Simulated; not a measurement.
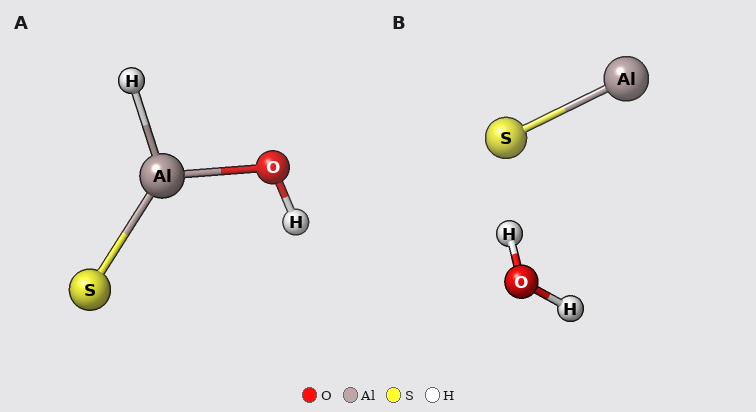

2 stationary structures of one formula. The species has charge −1 and is a spin singlet. Geometries: PBE0-D4/def2-TZVPD. Electronic energies: RHF-CCSD(T) (frozen core)/def2-TZVPPD, without zero-point energy. No frequency run is at hand to confirm each as a minimum.

Which is lowest in energy, and by how much?

A is lowest (Cs); B lies 150.0 kJ/mol above it (C1).

Timing: two timed runs behind this (CCSD(T)/def2-TZVPPD; inputs of 5 atoms) took 27 s of wall time each, on 2 threads of Arm Neoverse V1. The hosts were shared, and the program was a development build.
